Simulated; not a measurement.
# Na3HfO: a trial structure relaxed

Aim: relax a trial structure of Na3HfO and see where it ends.

Program: an electronic-structure code. Level of theory: DFT PBE, scalar-relativistic, plane waves, PAW. These are calculated values, not measurements.

## (1) The structure to begin with

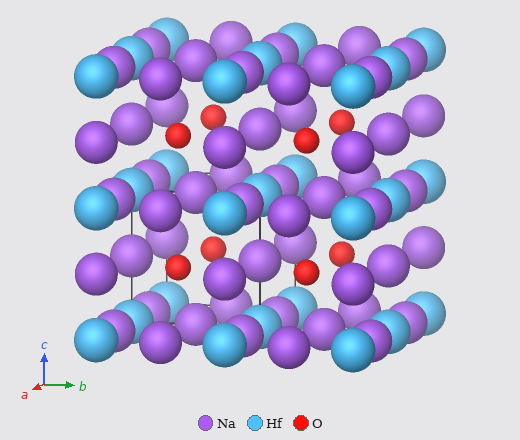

Start, viewed slightly off an axis; sodium purple, hafnium blue, oxygen red. 2×2×2 cells are drawn. Atoms on the faces are drawn again on the opposite ones.

As a file:

```
Na Hf O
1.0
     4.03515    0.00000    0.00000
     0.00000    4.03515    0.00000
     0.00000    0.00000    4.03515
Na Hf O
3 1 1
Direct
  0.50000 0.00000 0.00000
  0.00000 0.50000 0.00000
  0.00000 0.00000 0.50000
  0.00000 0.00000 0.00000
  0.50000 0.50000 0.50000
```

A structure generator made this guess: random cell by space group and Wyckoff sites (Pm-3m, No. 221). Its size is a rough estimate.

## (2) Probe: one point on a coarse mesh

The input, input.yaml:

```yaml
crystal:
  lattice:
    - [4.03514856, 0.0, 0.0]
    - [0.0, 4.03514856, 0.0]
    - [0.0, 0.0, 4.03514856]
  atoms:
    - { symbol: Na, position: [0.5, 0.0, 0.0] }
    - { symbol: Na, position: [0.0, 0.5, 0.0] }
    - { symbol: Na, position: [0.0, 0.0, 0.5] }
    - { symbol: Hf, position: [0.0, 0.0, 0.0] }
    - { symbol: O, position: [0.5, 0.5, 0.5] }
basis:
  ecutwfc: 420
kpoints:
  mp_grid: { grid: [4, 4, 4] }
hamiltonian:
  xc: pbe
scf:
  occupations: { method: gaussian, width: 0.1 }
  lower_state_search: "off"
output:
  forces: true
  stress: true
  eigenvalues: true
```

On the command line:

```bash
> dft run input.yaml --threads 1 --pin off --max-ram 2560MiB --backend cpu --events-out ev --progress --plain --runs-dir out
```

The log of the run, cut to the lines that bear on the results:

```text
Warning: RAYON_NUM_THREADS=1 ignored (pool sized by the plan → 1); use --threads N
[...]
Pseudopotentials: kind: paw
Pseudopotential: Na, paw, valence charge 9, recommended cutoff 420 eV (normal), Na.paw
Pseudopotential: Hf, paw, valence charge 26, recommended cutoff 420 eV (normal), Hf.paw
Pseudopotential: O, paw, valence charge 6, recommended cutoff 420 eV (normal), O.paw
Functional definition: PBE
[...]
Crystal: 5 atoms, lattice volume = 65.702 Å³
Basis set: ecut = 420 eV, 1309 PW (Γ), exchange–correlation on 54×54×54 points (8 copies of the dense FFT grid, shifted against one another)
Bands: 36, of which v1, the nominal top of the filled ones, is band 30 counted from 1 (29 counted from 0)
Symmetry: 48 space group operations
Space group: Pm-3m (ITA 221), of the structure as read, at distance tolerance 4.0e-5 Å
k-points: 10 of 64
[...]
SCF iter   1: F=—  HF=-20724.988419 eV  |F-HF|=—  |Δ(HF+E_count)|=         —  Δρ=6.84e-2  dr2=6.50e0  ethr=1.77e-3  ⟨swp⟩=5.1  Hψ=1259  notcnv=0
[...]
SCF iter   9: F=-20724.156957 eV  HF=-20724.156957 eV  |F-HF|=4.10e-8  |Δ(HF+E_count)|=   4.84e-7  Δρ=1.44e-5  dr2=7.17e-8  ethr=1.69e-10  ⟨swp⟩=9.5  Hψ=1623  notcnv=0
[...]
SCF converged after 9 iterations
Free energy (F): -20724.156957 eV
[...]
E sigma→0 (E₀):  -20724.127149 eV
Entropy (-TS):   -0.059616 eV (-11.923 meV/atom)
Fermi energy:    12.858435 eV
[...]
--- Forces (eV/Å), atoms counted from 1 ---
  atom   1  Na     0.00000000    -0.00000000    -0.00000000
  atom   2  Na     0.00000000     0.00000000    -0.00000000
  atom   3  Na     0.00000000     0.00000000    -0.00000000
  atom   4  Hf     0.00000000     0.00000000    -0.00000000
  atom   5  O      0.00000000    -0.00000000     0.00000000
[...]
--- Stress (GPa, compression-positive) ---
       64.495967       0.000000      -0.000000
        0.000000      64.495967       0.000000
        0.000000       0.000000      64.495967
  P = ⅓ Tr σ = 64.4960 GPa (644.960 kbar)
--- Band table (eV; the first three rows and the last of 10) ---
[...]
```

Wall time 2.3 s (1 thread of Arm Neoverse V1, shared host); peak memory 0.31 GiB.

From the probe: pressure 64.5 GPa, largest force 0.00 eV/Å, gap on this mesh none (metal). A cheap, loose relaxation comes first.

## (3) Rough relaxation on the coarse mesh

Changes to input.yaml since step 2:

```diff
@@ -24 +24,6 @@
   eigenvalues: true
+relax:
+  adjacent_minimum: "off"
+  f_tol: 0.04
+  max_steps: 70
+  cell: { stress_tol: 0.4 }
```

On the command line:

```bash
> dft run input.yaml --threads 1 --pin off --max-ram 2560MiB --backend cpu --events-out ev --progress --plain --runs-dir out
```

The log of the run:

```text
Warning: RAYON_NUM_THREADS=1 ignored (pool sized by the plan → 1); use --threads N
Engine: dft, aarch64-unknown-linux-gnu
[... 5 set-up lines as earlier in the session ...]
  parameter kappa = 0.804
  parameter beta = 0.06672455060314922
  exchange = pbe_x(kappa = kappa, mu = beta*pi^2/3)
  correlation = pbe_c(beta = beta)
Crystal: 5 atoms, lattice volume = 65.702 Å³
Basis set: ecut = 420 eV, 1309 PW (Γ), exchange–correlation on 54×54×54 points (8 copies of the dense FFT grid, shifted against one another)
Bands: 36, of which v1, the nominal top of the filled ones, is band 30 counted from 1 (29 counted from 0)
[... 2 set-up lines as earlier in the session ...]
k-points: 10 of 64
Non-local potential: Na, projectors of the file, l = 0: 3, l = 1: 2, l = 2: 1
Non-local potential: Hf, projectors of the file, l = 0: 3, l = 1: 2, l = 2: 2, l = 3: 3
Non-local potential: O, projectors of the file, l = 0: 2, l = 1: 2, l = 2: 1
PAW form: soft (Blöchl's): semilocal exchange-correlation on the pseudo side does not see the compensation charge
PAW one-centre angular grid: Na, 110 points (default); XC on 64 Gauss nodes
PAW one-centre angular grid: Hf, 590 points (default); XC on 64 Gauss nodes
PAW one-centre angular grid: O, 110 points (default); XC on 64 Gauss nodes
Initial density: superposition of atomic densities (neutral atoms: chi_scale 0, normalization atom), corrected by the library's trained network
Initial wavefunctions: pseudopotential atomic-orbital guess
Functional: x = pbe(κ = 0.804, μ = 0.2195149727645171), c = pbe(β = 0.06672455060314922)
SCF iter   1: F=—  HF=-20724.988419 eV  |F-HF|=—  |Δ(HF+E_count)|=         —  Δρ=6.84e-2  dr2=6.50e0  ethr=1.77e-3  ⟨swp⟩=5.1  Hψ=1259  notcnv=0
preconditioner: auto → Resta (q_TF=auto, 2.680 Å⁻¹)  ε∞=3.6  [insulator: Δε(μ)=0.110 eV  Ē_g=18.967 eV  σ=0.100 eV  W_gap=0.56  n_scr=18 (ndim 8)  ℏωp=30.7 eV  f_vac=0.000  D(μ)=6.46/eV (n_scr^D=80)  ε∞_Penn≈3.6]
SCF iter   2: F=—  HF=-20724.362610 eV  |F-HF|=—  |Δ(HF+E_count)|=   6.26e-1  Δρ=3.37e-2  dr2=1.68e0  ethr=1.77e-3  ⟨swp⟩=2.4  Hψ=573  notcnv=0  defer=15
SCF iter   3: F=—  HF=-20724.227788 eV  |F-HF|=—  |Δ(HF+E_count)|=   1.35e-1  Δρ=8.97e-3  dr2=8.80e-2  ethr=1.77e-3  ⟨swp⟩=2.0  Hψ=520  notcnv=0  defer=15
SCF iter   4: F=—  HF=-20724.153490 eV  |F-HF|=—  |Δ(HF+E_count)|=   7.43e-2  Δρ=5.08e-3  dr2=1.13e-2  ethr=1.49e-4  ⟨swp⟩=2.2  Hψ=776  notcnv=0  defer=14
SCF iter   5: F=—  HF=-20724.155173 eV  |F-HF|=—  |Δ(HF+E_count)|=   1.68e-3  Δρ=1.76e-3  dr2=1.77e-3  ethr=1.91e-5  ⟨swp⟩=2.8  Hψ=609  notcnv=0  defer=14
SCF iter   6: F=—  HF=-20724.154952 eV  |F-HF|=—  |Δ(HF+E_count)|=   2.21e-4  Δρ=6.83e-4  dr2=2.08e-4  ethr=3.00e-6  ⟨swp⟩=2.6  Hψ=609  notcnv=0  defer=14
SCF iter   7: F=—  HF=-20724.154967 eV  |F-HF|=—  |Δ(HF+E_count)|=   1.53e-5  Δρ=1.76e-4  dr2=1.72e-5  ethr=3.52e-7  ⟨swp⟩=2.3  Hψ=473  notcnv=0  defer=14
SCF iter   8: F=—  HF=-20724.156957 eV  |F-HF|=—  |Δ(HF+E_count)|=   1.99e-3  Δρ=5.07e-5  dr2=8.43e-7  ethr=2.91e-8  ⟨swp⟩=2.0  Hψ=656  notcnv=0  defer=14
SCF iter   9: F=-20724.156957 eV  HF=-20724.156957 eV  |F-HF|=4.10e-8  |Δ(HF+E_count)|=   4.84e-7  Δρ=1.44e-5  dr2=7.17e-8  ethr=1.69e-10  ⟨swp⟩=9.5  Hψ=1623  notcnv=0
SCF 1 converged in 9 iterations: F = -20724.156957 eV  dr2 = 7.17e-8
relax step   1: F+E_penalty+E_count = -20724.15695701 eV  Δ(F+E_penalty+E_count) = +0.000e0 eV  max|allowed force component| = 1.261e-29 eV/Å  Δτ_max = 0.0000 Å  P = +64.496 GPa  Ω = 65.702 Å³  (9 SCF iters, dr2 threshold 1.00e-7 eV, accepted)
[... from here on, the SCF cycles and remarks between the steps are left out ...]
relax step   2: F+E_penalty+E_count = -20727.59054959 eV  Δ(F+E_penalty+E_count) = -3.434e0 eV  max|allowed force component| = 3.366e-30 eV/Å  Δτ_max = 0.0000 Å  P = +46.471 GPa  Ω = 75.787 Å³  energy of the carried Pulay correction = -1.406e-2 eV  (11 SCF iters, dr2 threshold 5.00e-7 eV, accepted)
relax step   3: F+E_penalty+E_count = -20730.20542020 eV  Δ(F+E_penalty+E_count) = -2.615e0 eV  max|allowed force component| = 2.577e-29 eV/Å  Δτ_max = 0.0000 Å  P = +30.364 GPa  Ω = 86.854 Å³  energy of the carried Pulay correction = -2.738e-2 eV  (12 SCF iters, dr2 threshold 5.00e-7 eV, accepted)
relax step   4: F+E_penalty+E_count = -20731.99309969 eV  Δ(F+E_penalty+E_count) = -1.788e0 eV  max|allowed force component| = 2.467e-29 eV/Å  Δτ_max = 0.0000 Å  P = +17.945 GPa  Ω = 98.950 Å³  energy of the carried Pulay correction = -3.993e-2 eV  (13 SCF iters, dr2 threshold 5.00e-7 eV, accepted)
relax step   5: F+E_penalty+E_count = -20732.97228599 eV  Δ(F+E_penalty+E_count) = -9.792e-1 eV  max|allowed force component| = 7.336e-30 eV/Å  Δτ_max = 0.0000 Å  P = +6.347 GPa  Ω = 112.120 Å³  energy of the carried Pulay correction = -5.171e-2 eV  (11 SCF iters, dr2 threshold 5.00e-7 eV, accepted)
relax step   6: F+E_penalty+E_count = -20733.11205262 eV  Δ(F+E_penalty+E_count) = -1.398e-1 eV  max|allowed force component| = 9.203e-30 eV/Å  Δτ_max = 0.0000 Å  P = -0.955 GPa  Ω = 120.910 Å³  energy of the carried Pulay correction = -5.869e-2 eV  (11 SCF iters, dr2 threshold 5.00e-7 eV, accepted)
relax step   7: F+E_penalty+E_count = -20733.11646345 eV  Δ(F+E_penalty+E_count) = -4.411e-3 eV  max|allowed force component| = 1.047e-29 eV/Å  Δτ_max = 0.0000 Å  P = +0.049 GPa  Ω = 119.683 Å³  energy of the carried Pulay correction = -5.775e-2 eV  (9 SCF iters, dr2 threshold 5.00e-7 eV, accepted)
relax step   8: F+E_penalty+E_count = -20734.43451999 eV  Δ(F+E_penalty+E_count) = -1.318e0 eV  max|allowed force component| = 1.689e-29 eV/Å  Δτ_max = 0.0000 Å  P = +12.030 GPa  Ω = 119.683 Å³  stress off target by 1.20e1 GPa  SCF on the basis re-selected at this cell (its energy is not comparable with the rows above)  (11 SCF iters)
relax step   9: F+E_penalty+E_count = -20735.36008805 eV  Δ(F+E_penalty+E_count) = -9.256e-1 eV  max|allowed force component| = 8.293e-30 eV/Å  Δτ_max = 0.0000 Å  P = +8.186 GPa  Ω = 134.838 Å³  energy of the carried Pulay correction = -1.708e-2 eV  (11 SCF iters, dr2 threshold 5.00e-7 eV, accepted)
relax step  10: F+E_penalty+E_count = -20735.99629324 eV  Δ(F+E_penalty+E_count) = -6.362e-1 eV  max|allowed force component| = 8.776e-30 eV/Å  Δτ_max = 0.0000 Å  P = +5.014 GPa  Ω = 150.959 Å³  energy of the carried Pulay correction = -3.947e-2 eV  (12 SCF iters, dr2 threshold 5.00e-7 eV, accepted)
relax step  11: F+E_penalty+E_count = -20736.36304633 eV  Δ(F+E_penalty+E_count) = -3.668e-1 eV  max|allowed force component| = 6.942e-29 eV/Å  Δτ_max = 0.0000 Å  P = +2.194 GPa  Ω = 168.316 Å³  energy of the carried Pulay correction = -5.951e-2 eV  (12 SCF iters, dr2 threshold 5.00e-7 eV, accepted)
relax step  12: F+E_penalty+E_count = -20736.44227130 eV  Δ(F+E_penalty+E_count) = -7.922e-2 eV  max|allowed force component| = 4.621e-30 eV/Å  Δτ_max = 0.0000 Å  P = -0.351 GPa  Ω = 184.809 Å³  energy of the carried Pulay correction = -7.560e-2 eV  (12 SCF iters, dr2 threshold 5.00e-7 eV, accepted)
relax step  13: F+E_penalty+E_count = -20736.82990120 eV  Δ(F+E_penalty+E_count) = -3.876e-1 eV  max|allowed force component| = 1.261e-29 eV/Å  Δτ_max = 0.0000 Å  P = +2.173 GPa  Ω = 184.809 Å³  stress off target by 2.17e0 GPa  SCF on the basis re-selected at this cell (its energy is not comparable with the rows above)  (12 SCF iters)
relax step  14: F+E_penalty+E_count = -20736.98593784 eV  Δ(F+E_penalty+E_count) = -1.560e-1 eV  max|allowed force component| = 1.237e-29 eV/Å  Δτ_max = 0.0000 Å  P = +1.254 GPa  Ω = 200.557 Å³  energy of the carried Pulay correction = -1.001e-2 eV  (12 SCF iters, dr2 threshold 5.00e-7 eV, accepted)
relax step  15: F+E_penalty+E_count = -20737.06375708 eV  Δ(F+E_penalty+E_count) = -7.782e-2 eV  max|allowed force component| = 1.838e-28 eV/Å  Δτ_max = 0.0000 Å  P = +0.264 GPa  Ω = 221.464 Å³  energy of the carried Pulay correction = -2.994e-2 eV  (16 SCF iters, dr2 threshold 5.00e-7 eV, accepted)
relax step  16: F+E_penalty+E_count = -20737.06331991 eV  Δ(F+E_penalty+E_count) = +4.372e-4 eV  max|allowed force component| = 1.928e-29 eV/Å  Δτ_max = 0.0000 Å  P = -0.003 GPa  Ω = 227.788 Å³  energy of the carried Pulay correction = -3.549e-2 eV  (14 SCF iters, accepted)
relax step  17: F+E_penalty+E_count = -20737.11507941 eV  Δ(F+E_penalty+E_count) = -5.176e-2 eV  max|allowed force component| = 8.014e-30 eV/Å  Δτ_max = 0.0000 Å  P = +0.237 GPa  Ω = 227.788 Å³  stress off target by 2.37e-1 GPa  SCF on the basis re-selected at this cell (its energy is not comparable with the rows above)  (10 SCF iters)
basis re-selected at this cell: Δ(F+E_penalty+E_count) = -5.176e-2 eV, ΔP = +0.240 GPa vs the last step (what re-selecting the basis moved, of the pressure what is left beyond the Pulay correction that the steps carried, after the strain that the cell walked since its last selection, with what the two solves' SCF thresholds leave and, on support functions, any second-order correction that the steps lacked; it is no measure of the basis error at this ecutwfc). The dense FFT grid was sized anew with the basis: this SCF ran on 45×45×45 points, the steps before it on 40×40×40, so part of this shift can come from that change (see relax.cell in the input reference). This SCF's stress stands 2.37e-1 GPa from its target on what of the cell is left free (relax.cell.stress_tol is 4.00e-1 GPa) and its largest allowed force component is 8.01e-30 eV/Å (relax.f_tol is 4.00e-2 eV/Å): within both
SCF converged after 10 iterations
Free energy (F): -20737.115079 eV
Harris-Foulkes:  -20737.115079 eV  (|F-HF|=1.86e-9)
Internal energy: -20737.075709 eV  (E = F + TS)
E sigma→0 (E₀):  -20737.095394 eV
Entropy (-TS):   -0.039371 eV (-7.874 meV/atom)
Fermi energy:    1.195680 eV
--- Per-component energies (eV) ---
  E_band       = -1235.560864
  E_kinetic    = 954.006305
  E_local      = -14451.749548  (includes V_loc(G=0)·N_el)
  E_nonlocal   = -850.316902
  E_hartree    = 6172.628747
  E_xc         = -483.550104
  E_vxc        = -500.431274  (∫ρ·V_xc dr)
  E_paw        = -7873.706575  (= ΣΔE_a)
  E_vpaw       = 1267.668543  (= ΣTr[D̂ρ^β])
  E_aug_tail   = 0.002144  (compensation charges beyond the density's cutoff)
  E_ewald      = -4204.389774
  E_smearing   = -0.039371  (= −TS)
  E_closure    = 0.000000  (closes the sum)
  Σ components = -20737.115079   (vs F -20737.115079, Δ=0.00e0)
--- Forces (eV/Å), atoms counted from 1 ---
  atom   1  Na     0.00000000    -0.00000000     0.00000000
  atom   2  Na    -0.00000000    -0.00000000     0.00000000
  atom   3  Na     0.00000000    -0.00000000     0.00000000
  atom   4  Hf    -0.00000000     0.00000000     0.00000000
  atom   5  O     -0.00000000     0.00000000     0.00000000
  max |Σ_I F_I| component: 8.81e-30 eV/Å
--- Stress (GPa, compression-positive) ---
        0.237115      -0.000000      -0.000000
       -0.000000       0.237115      -0.000000
       -0.000000      -0.000000       0.237115
  P = ⅓ Tr σ = 0.2371 GPa (2.371 kbar)
--- Band table (eV; the first three rows and the last of 10) ---
  k-point 0: bands = ["-62.0777", "-51.7062", "-51.7060", "-51.7060", "-30.7369", "-30.7369", "-30.7369", "-23.6620", "-23.6620", "-23.6620", "-23.6153", "-23.6153", "-23.6153", "-23.6148", "-23.6148", "-23.6148", "-13.5782", "-12.1048", "-12.0551", "-12.0551", "-12.0551", "-12.0133", "-12.0133", "-12.0133", "-2.1422", "0.8552", "0.8552", "0.8951", "0.8951", "0.8951", "1.6073", "1.6073", "1.6073", "2.7789", "2.7789", "2.7789"]
[... 3 lines left out ...]
--- Relaxed structure (14 steps of the walk, 14 accepted, 3 SCFs on fresh bases) ---
  F+E_penalty+E_count = -20737.11507941 eV   max|allowed force component| = 8.014e-30 eV/Å   (the final SCF, on the basis selected at the relaxed cell)
  cell:  # Å, volume = 227.7876 Å³
    - [6.107216907093018, -1.7718994339586873e-32, -7.44692911829731e-33]
    - [-1.848936631734177e-32, 6.107216907093018, -7.703719777548943e-34]
    - [-4.622231866529366e-33, 2.5679065925163143e-34, 6.107216907093019]
  atoms:
    - { symbol: Na, position: [0.5, -2.6723183463705707e-37, -8.32192020134306e-47] }
    - { symbol: Na, position: [9.570628468406944e-37, 0.5, 3.741870594129074e-49] }
    - { symbol: Na, position: [1.4542383524256622e-36, -8.887012158978071e-37, 0.49999999999999994] }
    - { symbol: Hf, position: [3.9774040299012014e-37, -8.079101982475752e-38, -2.953516840138045e-46] }
    - { symbol: O, position: [0.5, 0.5, 0.49999999999999994] }
```

It took 67 s on 1 thread of Arm Neoverse V1, shared host; peak memory 0.47 GiB.

Step by step:

```csv
step,energy from step 1 (eV/cell),largest force component (eV/Å),pressure (GPa),volume (Å³)
1,0.0000,0.0000,64.50,65.70
2,-3.4336,0.0000,46.47,75.79
3,-6.0485,0.0000,30.36,86.85
4,-7.8361,0.0000,17.95,98.95
5,-8.8153,0.0000,6.35,112.12
6,-8.9551,0.0000,-0.96,120.91
7,-8.9595,0.0000,0.05,119.68
8,-10.2776,0.0000,12.03,119.68
9,-11.2031,0.0000,8.19,134.84
10,-11.8393,0.0000,5.01,150.96
11,-12.2061,0.0000,2.19,168.32
12,-12.2853,0.0000,-0.35,184.81
13,-12.6729,0.0000,2.17,184.81
14,-12.8290,0.0000,1.25,200.56
15,-12.9068,0.0000,0.26,221.46
16,-12.9064,0.0000,0.00,227.79
17,-12.9581,0.0000,0.24,227.79
```

Step 1 is the start. Steps 8, 13, 17 each repeat the geometry before them on a plane-wave basis chosen anew, so the energy can jump there without any move.

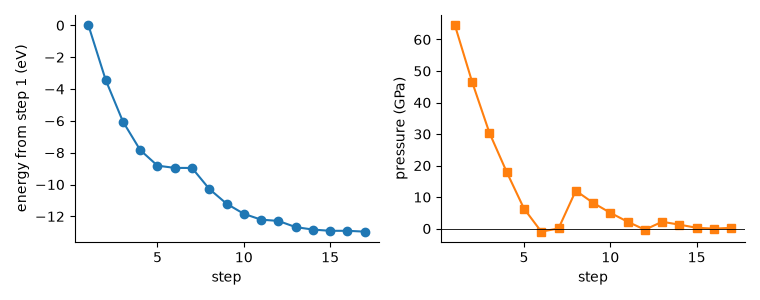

Energy and pressure along the relaxation.

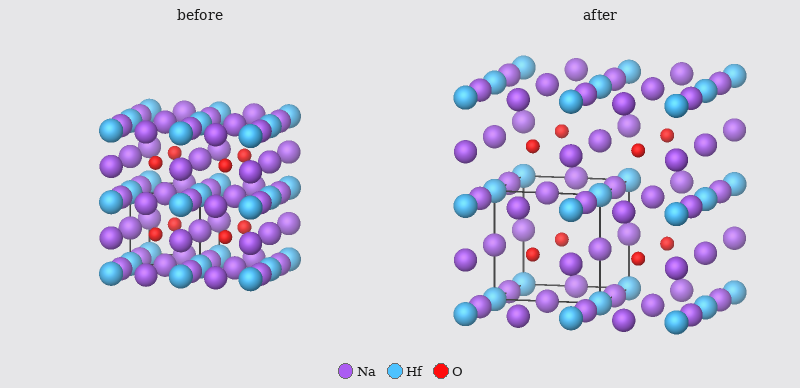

Before and after, at one scale.

|  | before | after | change |
| --- | --- | --- | --- |
| a (Å) | 4.035 | 6.107 | +51.4 % |
| b (Å) | 4.035 | 6.107 | +51.4 % |
| c (Å) | 4.035 | 6.107 | +51.4 % |
| volume (Å³/atom) | 13.14 | 45.56 | +246.7 % |
| shortest distance (Å) | 2.018 | 3.054 | +51.4 % |
| space group (0.01 Å) | Pm-3m | Pm-3m | same |

Forces and stress were held to the start's 48 operations: a distortion of lower symmetry was not tested.

[end of part 1 of 2]
